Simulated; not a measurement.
# Geometry relaxation of InPH6 (charge −1) (part 1 of 2)

The run: geometry relaxation of InPH6, charge −1, multiplicity 2. Method and program: r2SCAN/def2-SVP, UKS, core potentials def2-SVP.

The geometry comes from this level: PBE0-D4/def2-TZVP. Figures and captions count atoms from 1; the log counts them from 0 in places.

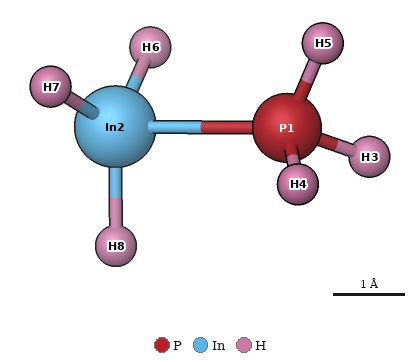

Fig. 1: The starting structure (ball-and-stick view, seen at a tilt; atoms are numbered from 1 in the order of the input). Sticks mark near contacts.

Summary:

```tsv
quantity	value
outcome	converged
total energy	−534.964306 hartree
basis functions	74
largest force	0.006 eV/Å
⟨S²⟩	0.752
SCF solution under orbital rotations	stable
hardware	1 thread of Arm Neoverse V2, 24 GiB of memory available, shared host
wall time	6 min
peak memory	0.2 GiB
```

Input file:
```yaml
basis:
  gaussian: {orbitals: def2-SVP}
crystal:
  periodic: [false, false, false]
  atoms:
    - symbol: P
      position_ang: [-0.593300, 0.062600, -1.026600]
    - symbol: In
      position_ang: [0.822000, -0.099900, 1.362800]
    - symbol: H
      position_ang: [-1.997500, -0.077200, -1.021800]
    - symbol: H
      position_ang: [-0.318900, -0.855700, -2.062100]
    - symbol: H
      position_ang: [-0.526800, 1.240500, -1.800800]
    - symbol: H
      position_ang: [0.023300, 1.240800, 2.111900]
    - symbol: H
      position_ang: [2.376100, 0.140700, 0.638900]
    - symbol: H
      position_ang: [0.307400, -1.708800, 1.741800]
total_charge: -1
magnetization: {spin_polarized: true, initial_magnetization: 1}
hamiltonian: {xc: r2scan}
relax: {}
```

Launched with:
```bash
dft run run.yaml --threads 1 --pin off --max-ram 3480MiB --events-out events.jsonl --progress --plain --runs-dir runs
```

The program's output:
```
The last accepted step is kept in runs//last_step.txt (removed where the run ends without a failure and the disk answers)
Functional definition: r2SCAN
  name "r2SCAN"
  parameter k0 = 0.174
  parameter k1 = 0.065
  parameter a1 = 4.9479
  exchange = r2scan_x(k0 = k0, k1 = k1, a1 = a1)
  correlation = r2scan_c
871 factors; their error is unknown
mean field evaluation 1: about -14553.1790 eV, gradient 1.6e1 eV
mean field evaluation 2: about -14546.5757 eV, gradient 3.0e1 eV
mean field evaluation 4: about -14555.9940 eV, gradient 2.5e0 eV
mean field evaluation 8: about -14556.0335 eV, gradient 7.5e-2 eV
mean field evaluation 16: about -14556.0336 eV, gradient 4.2e-4 eV
mean field evaluation 32: about -14555.4853 eV, gradient 4.3e0 eV
mean field -14556.03363532 eV, -534.9243696639 hartree, gradient 1.5e-5 eV, S^2 0.754994; 6 other end points of the search recorded, 0 dependent functions left out
the calculation of the forces begins
reference -14556.03365589 eV, -534.9243704201 hartree; 22, 21 occupied and 52, 53 virtual orbitals, 871 factors
relax step   1: F+E_penalty+E_count = -14556.03363532 eV  Δ(F+E_penalty+E_count) = +0.000e0 eV  max|allowed force component| = 1.207e0 eV/Å  Δτ_max = 0.0000 Å  (101 SCF iters, accepted)
these checks for a lower state are left out or cut short: starts, cluster_reference, orbital_swaps, neighbouring_geometries, increment
871 factors; their error is unknown
mean field -14556.39773775 eV, -534.9377501815 hartree, gradient 2.1e-5 eV, S^2 0.753772; 0 other end points of the search recorded, 0 dependent functions left out
[... from here on the field's lines of each further geometry are left out, up to the last ...]
relax step   2: F+E_penalty+E_count = -14556.39773775 eV  Δ(F+E_penalty+E_count) = -3.641e-1 eV  max|allowed force component| = 1.194e0 eV/Å  Δτ_max = 0.1949 Å  (38 SCF iters, accepted)
relax step   3: F+E_penalty+E_count = -14556.69196662 eV  Δ(F+E_penalty+E_count) = -2.942e-1 eV  max|allowed force component| = 9.590e-1 eV/Å  Δτ_max = 0.1911 Å  (32 SCF iters, accepted)
relax step   4: F+E_penalty+E_count = -14556.88819634 eV  Δ(F+E_penalty+E_count) = -1.962e-1 eV  max|allowed force component| = 4.308e-1 eV/Å  Δτ_max = 0.1959 Å  (32 SCF iters, accepted)
relax step   5: F+E_penalty+E_count = -14556.98305218 eV  Δ(F+E_penalty+E_count) = -9.486e-2 eV  max|allowed force component| = 2.542e-1 eV/Å  Δτ_max = 0.1936 Å  (30 SCF iters, accepted)
relax step   6: F+E_penalty+E_count = -14557.00524504 eV  Δ(F+E_penalty+E_count) = -2.219e-2 eV  max|allowed force component| = 1.203e-1 eV/Å  Δτ_max = 0.1229 Å  (31 SCF iters, accepted)
relax step   7: F+E_penalty+E_count = -14557.01047096 eV  Δ(F+E_penalty+E_count) = -5.226e-3 eV  max|allowed force component| = 4.899e-2 eV/Å  Δτ_max = 0.0707 Å  (31 SCF iters, accepted)
relax step   8: F+E_penalty+E_count = -14557.01501248 eV  Δ(F+E_penalty+E_count) = -4.542e-3 eV  max|allowed force component| = 7.047e-2 eV/Å  Δτ_max = 0.1035 Å  (30 SCF iters, accepted)
relax step   9: F+E_penalty+E_count = -14557.01857226 eV  Δ(F+E_penalty+E_count) = -3.560e-3 eV  max|allowed force component| = 5.817e-2 eV/Å  Δτ_max = 0.1251 Å  (30 SCF iters, accepted)
relax step  10: F+E_penalty+E_count = -14557.02293323 eV  Δ(F+E_penalty+E_count) = -4.361e-3 eV  max|allowed force component| = 1.665e-2 eV/Å  Δτ_max = 0.1946 Å  (30 SCF iters, accepted)
relax step  11: F+E_penalty+E_count = -14557.02835156 eV  Δ(F+E_penalty+E_count) = -5.418e-3 eV  max|allowed force component| = 8.036e-3 eV/Å  Δτ_max = 0.1958 Å  (30 SCF iters, accepted)
relax step  12: F+E_penalty+E_count = -14557.03482337 eV  Δ(F+E_penalty+E_count) = -6.472e-3 eV  max|allowed force component| = 2.380e-2 eV/Å  Δτ_max = 0.1952 Å  (30 SCF iters, accepted)
relax step  13: F+E_penalty+E_count = -14557.04164064 eV  Δ(F+E_penalty+E_count) = -6.817e-3 eV  max|allowed force component| = 1.222e-2 eV/Å  Δτ_max = 0.1948 Å  (30 SCF iters, accepted)
relax step  14: F+E_penalty+E_count = -14557.04772104 eV  Δ(F+E_penalty+E_count) = -6.080e-3 eV  max|allowed force component| = 1.853e-2 eV/Å  Δτ_max = 0.1927 Å  (30 SCF iters, accepted)
relax step  15: F+E_penalty+E_count = -14557.05330470 eV  Δ(F+E_penalty+E_count) = -5.584e-3 eV  max|allowed force component| = 2.607e-2 eV/Å  Δτ_max = 0.1963 Å  (30 SCF iters, accepted)
relax step  16: F+E_penalty+E_count = -14557.05915090 eV  Δ(F+E_penalty+E_count) = -5.846e-3 eV  max|allowed force component| = 3.447e-2 eV/Å  Δτ_max = 0.1934 Å  (30 SCF iters, accepted)
relax step  17: F+E_penalty+E_count = -14557.06460515 eV  Δ(F+E_penalty+E_count) = -5.454e-3 eV  max|allowed force component| = 4.665e-2 eV/Å  Δτ_max = 0.1950 Å  (28 SCF iters, accepted)
relax step  18: F+E_penalty+E_count = -14557.06974372 eV  Δ(F+E_penalty+E_count) = -5.139e-3 eV  max|allowed force component| = 4.591e-2 eV/Å  Δτ_max = 0.1949 Å  (27 SCF iters, accepted)
relax step  19: F+E_penalty+E_count = -14557.07450536 eV  Δ(F+E_penalty+E_count) = -4.762e-3 eV  max|allowed force component| = 6.109e-2 eV/Å  Δτ_max = 0.1950 Å  (28 SCF iters, accepted)
relax step  20: F+E_penalty+E_count = -14557.07888965 eV  Δ(F+E_penalty+E_count) = -4.384e-3 eV  max|allowed force component| = 6.417e-2 eV/Å  Δτ_max = 0.1952 Å  (28 SCF iters, accepted)
relax step  21: F+E_penalty+E_count = -14557.08286130 eV  Δ(F+E_penalty+E_count) = -3.972e-3 eV  max|allowed force component| = 8.277e-2 eV/Å  Δτ_max = 0.1955 Å  (28 SCF iters, accepted)
relax step  22: F+E_penalty+E_count = -14557.08654463 eV  Δ(F+E_penalty+E_count) = -3.683e-3 eV  max|allowed force component| = 8.182e-2 eV/Å  Δτ_max = 0.1976 Å  (29 SCF iters, accepted)
relax step  23: F+E_penalty+E_count = -14557.08990422 eV  Δ(F+E_penalty+E_count) = -3.360e-3 eV  max|allowed force component| = 8.314e-2 eV/Å  Δτ_max = 0.1966 Å  (28 SCF iters, accepted)
relax step  24: F+E_penalty+E_count = -14557.09304910 eV  Δ(F+E_penalty+E_count) = -3.145e-3 eV  max|allowed force component| = 9.793e-2 eV/Å  Δτ_max = 0.1957 Å  (29 SCF iters, accepted)
relax step  25: F+E_penalty+E_count = -14557.09590040 eV  Δ(F+E_penalty+E_count) = -2.851e-3 eV  max|allowed force component| = 8.715e-2 eV/Å  Δτ_max = 0.1987 Å  (28 SCF iters, accepted)
relax step  26: F+E_penalty+E_count = -14557.09849492 eV  Δ(F+E_penalty+E_count) = -2.595e-3 eV  max|allowed force component| = 9.369e-2 eV/Å  Δτ_max = 0.1985 Å  (28 SCF iters, accepted)
relax step  27: F+E_penalty+E_count = -14557.10088412 eV  Δ(F+E_penalty+E_count) = -2.389e-3 eV  max|allowed force component| = 8.988e-2 eV/Å  Δτ_max = 0.1940 Å  (28 SCF iters, accepted)
relax step  28: F+E_penalty+E_count = -14557.10304410 eV  Δ(F+E_penalty+E_count) = -2.160e-3 eV  max|allowed force component| = 8.181e-2 eV/Å  Δτ_max = 0.1973 Å  (29 SCF iters, accepted)
relax step  29: F+E_penalty+E_count = -14557.10496733 eV  Δ(F+E_penalty+E_count) = -1.923e-3 eV  max|allowed force component| = 8.491e-2 eV/Å  Δτ_max = 0.1924 Å  (32 SCF iters, accepted)
relax step  30: F+E_penalty+E_count = -14557.10669812 eV  Δ(F+E_penalty+E_count) = -1.731e-3 eV  max|allowed force component| = 8.484e-2 eV/Å  Δτ_max = 0.1981 Å  (33 SCF iters, accepted)
relax step  31: F+E_penalty+E_count = -14557.10822240 eV  Δ(F+E_penalty+E_count) = -1.524e-3 eV  max|allowed force component| = 9.331e-2 eV/Å  Δτ_max = 0.1946 Å  (36 SCF iters, accepted)
relax step  32: F+E_penalty+E_count = -14557.10962724 eV  Δ(F+E_penalty+E_count) = -1.405e-3 eV  max|allowed force component| = 1.030e-1 eV/Å  Δτ_max = 0.1939 Å  (35 SCF iters, accepted)
relax step  33: F+E_penalty+E_count = -14557.11089811 eV  Δ(F+E_penalty+E_count) = -1.271e-3 eV  max|allowed force component| = 1.080e-1 eV/Å  Δτ_max = 0.1973 Å  (36 SCF iters, accepted)
relax step  34: F+E_penalty+E_count = -14557.11208312 eV  Δ(F+E_penalty+E_count) = -1.185e-3 eV  max|allowed force component| = 1.070e-1 eV/Å  Δτ_max = 0.1954 Å  (36 SCF iters, accepted)
relax step  35: F+E_penalty+E_count = -14557.11321169 eV  Δ(F+E_penalty+E_count) = -1.129e-3 eV  max|allowed force component| = 1.045e-1 eV/Å  Δτ_max = 0.1987 Å  (38 SCF iters, accepted)
relax step  36: F+E_penalty+E_count = -14557.11425915 eV  Δ(F+E_penalty+E_count) = -1.047e-3 eV  max|allowed force component| = 9.078e-2 eV/Å  Δτ_max = 0.1950 Å  (39 SCF iters, accepted)
relax step  37: F+E_penalty+E_count = -14557.11520943 eV  Δ(F+E_penalty+E_count) = -9.503e-4 eV  max|allowed force component| = 8.341e-2 eV/Å  Δτ_max = 0.1975 Å  (51 SCF iters, accepted)
relax step  38: F+E_penalty+E_count = -14557.11604138 eV  Δ(F+E_penalty+E_count) = -8.319e-4 eV  max|allowed force component| = 7.396e-2 eV/Å  Δτ_max = 0.1951 Å  (51 SCF iters, accepted)
relax step  39: F+E_penalty+E_count = -14557.11679852 eV  Δ(F+E_penalty+E_count) = -7.571e-4 eV  max|allowed force component| = 7.288e-2 eV/Å  Δτ_max = 0.1920 Å  (45 SCF iters, accepted)
relax step  40: F+E_penalty+E_count = -14557.11742394 eV  Δ(F+E_penalty+E_count) = -6.254e-4 eV  max|allowed force component| = 8.002e-2 eV/Å  Δτ_max = 0.1927 Å  (47 SCF iters, accepted)
relax step  41: F+E_penalty+E_count = -14557.11796228 eV  Δ(F+E_penalty+E_count) = -5.383e-4 eV  max|allowed force component| = 8.919e-2 eV/Å  Δτ_max = 0.1949 Å  (44 SCF iters, accepted)
relax step  42: F+E_penalty+E_count = -14557.11842247 eV  Δ(F+E_penalty+E_count) = -4.602e-4 eV  max|allowed force component| = 9.473e-2 eV/Å  Δτ_max = 0.1949 Å  (45 SCF iters, accepted)
relax step  43: F+E_penalty+E_count = -14557.11886041 eV  Δ(F+E_penalty+E_count) = -4.379e-4 eV  max|allowed force component| = 1.052e-1 eV/Å  Δτ_max = 0.1949 Å  (44 SCF iters, accepted)
relax step  44: F+E_penalty+E_count = -14557.11931248 eV  Δ(F+E_penalty+E_count) = -4.521e-4 eV  max|allowed force component| = 1.046e-1 eV/Å  Δτ_max = 0.1835 Å  (45 SCF iters, accepted)
relax step  45: F+E_penalty+E_count = -14557.11984646 eV  Δ(F+E_penalty+E_count) = -5.340e-4 eV  max|allowed force component| = 9.274e-2 eV/Å  Δτ_max = 0.1950 Å  (144 SCF iters, accepted)
relax step  46: F+E_penalty+E_count = -14557.12025455 eV  Δ(F+E_penalty+E_count) = -4.081e-4 eV  max|allowed force component| = 3.642e-2 eV/Å  Δτ_max = 0.0043 Å  (157 SCF iters, accepted)
the calculation of the forces begins
reference -14557.12036598 eV, -534.9643062793 hartree; 22, 21 occupied and 52, 53 virtual orbitals, 871 factors
relax step  47: F+E_penalty+E_count = -14557.12034127 eV  Δ(F+E_penalty+E_count) = -8.671e-5 eV  max|allowed force component| = 4.742e-3 eV/Å  Δτ_max = 0.0036 Å  (40 SCF iters, accepted)
871 factors; their error is unknown
mean field evaluation 512: about -14557.1203 eV, gradient 4.5e-6 eV
```

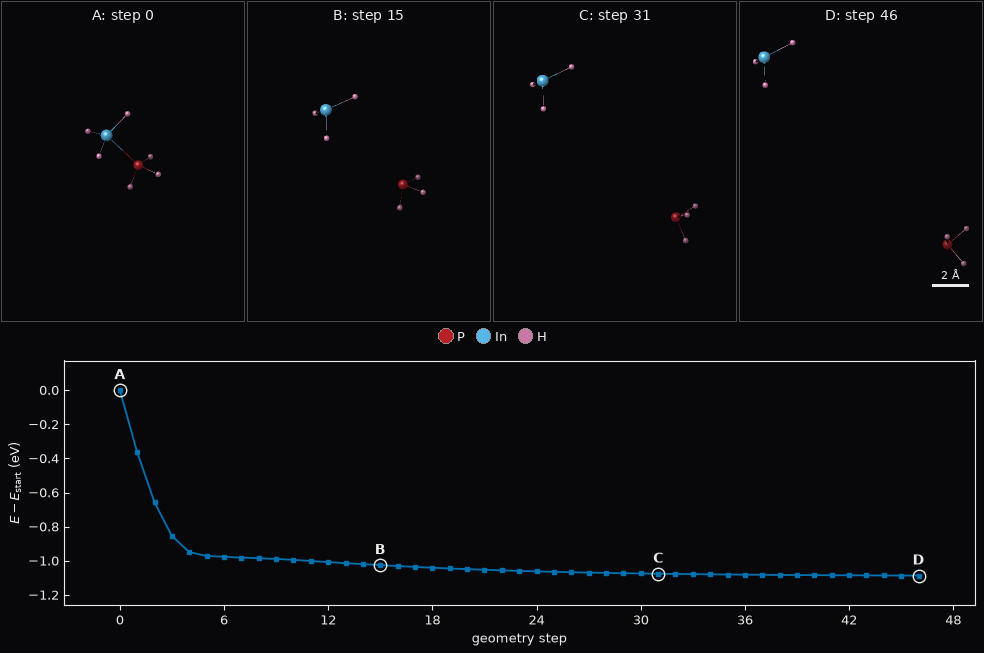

Fig. 2: Frames of the relaxation (ball-and-stick view, seen at a tilt) above the curves, on which the letters mark them (the first geometry is step 0 here and step 1 in the log).

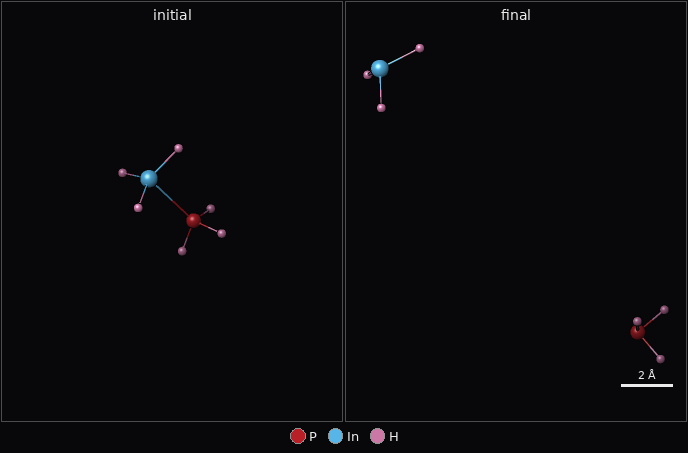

Fig. 3: Before (left) and after (right) the relaxation, at one scale (ball-and-stick view, seen at a tilt). After 46 geometry steps the energy has fallen by 1.087 eV. Largest force component: 1.2 eV/Å at the start, 0.0047 eV/Å at the end. The atom that moves furthest after the best rigid fit is H3 (7.54 Å). By element the largest moves are H 7.54 Å, In 7.25 Å, P 7.16 Å. Among the contacts that change: P1–In2 2.782 → 17.172 Å, In2–H6 1.731 → 1.793 Å, P1–H3 1.411 → 1.429 Å. Bonds break: P1–In2 (2.78 → 17.17 Å). Among the angles that change: H6–In2–H7 119.2° → 110.3°, H3–P1–H5 97.6° → 92.5°, H3–P1–H4 97.6° → 92.6°. (Atoms are counted from 1 in the order of the input.)

```
mean field -14557.12034127 eV, -534.9643053711 hartree, gradient 3.2e-6 eV, S^2 0.752336; 5 other end points of the search recorded, 0 dependent functions left out
the calculation of the forces begins
reference -14557.12036598 eV, -534.9643062793 hartree; 22, 21 occupied and 52, 53 virtual orbitals, 871 factors
Total energy: -14557.12036598 eV, -534.9643062793 hartree
Atom 0 at    -5.615086     1.455173    -5.983269 Å, force    -0.003504     0.004742     0.000717 eV/Å
Atom 1 at     5.580819    -1.258335     6.751519 Å, force     0.001308    -0.000223     0.001477 eV/Å
Atom 2 at    -6.222399     0.690974    -7.027536 Å, force     0.000965    -0.003809    -0.004427 eV/Å
Atom 3 at    -4.605942     0.468738    -5.760375 Å, force     0.000862    -0.001541     0.004693 eV/Å
Atom 4 at    -4.795473     2.178534    -6.904021 Å, force     0.001306     0.000894    -0.000608 eV/Å
Atom 5 at     4.466403     0.119804     7.023847 Å, force    -0.001322     0.001825     0.000402 eV/Å
Atom 6 at     6.632265    -0.939076     5.334432 Å, force     0.001524     0.000369    -0.001972 eV/Å
Atom 7 at     4.651711    -2.772812     6.509504 Å, force    -0.001138    -0.002257    -0.000282 eV/Å
Dipole moment:    -2.687941     0.582766    -3.349086 e Å
```

Trajectory as extended XYZ (Å, eV, eV/Å), 26 of the 47 frames kept, from step=1 to step=47:
```
8
Properties=species:S:1:pos:R:3:forces:R:3 step=1 energy=-14556.03363
P    -0.5933    0.0626   -1.0266    0.4728  -0.0542   0.7992
In    0.8220   -0.0999    1.3628    0.7231  -0.0878   1.2072
H    -1.9975   -0.0772   -1.0218   -0.9751  -0.0780  -0.1810
H    -0.3189   -0.8557   -2.0621    0.0603  -0.5388  -0.8003
H    -0.5268    1.2405   -1.8008   -0.0626   0.7325  -0.6593
H     0.0233    1.2408    2.1119   -0.1956   0.1951  -0.0392
H     2.3761    0.1407    0.6389    0.1309   0.0423  -0.2385
H     0.3074   -1.7088    1.7418   -0.1538  -0.2111  -0.0882
8
Properties=species:S:1:pos:R:3:forces:R:3 step=3 energy=-14556.69197
P    -0.6057    0.0652   -1.0441   -0.0486   0.0090  -0.0720
In    1.0195   -0.1232    1.6937    0.5634  -0.0599   0.9590
H    -2.0543   -0.0766   -1.0772    0.2850   0.0633  -0.2561
H    -0.3456   -0.8663   -2.1307   -0.2290   0.2918   0.0639
H    -0.5572    1.2636   -1.8689   -0.1724  -0.3449  -0.0121
H    -0.0273    1.2840    2.0895   -0.0361  -0.1336  -0.2920
H     2.3972    0.1508    0.5730   -0.2919  -0.0118  -0.1367
H     0.2657   -1.7545    1.7089   -0.0706   0.1862  -0.2540
```
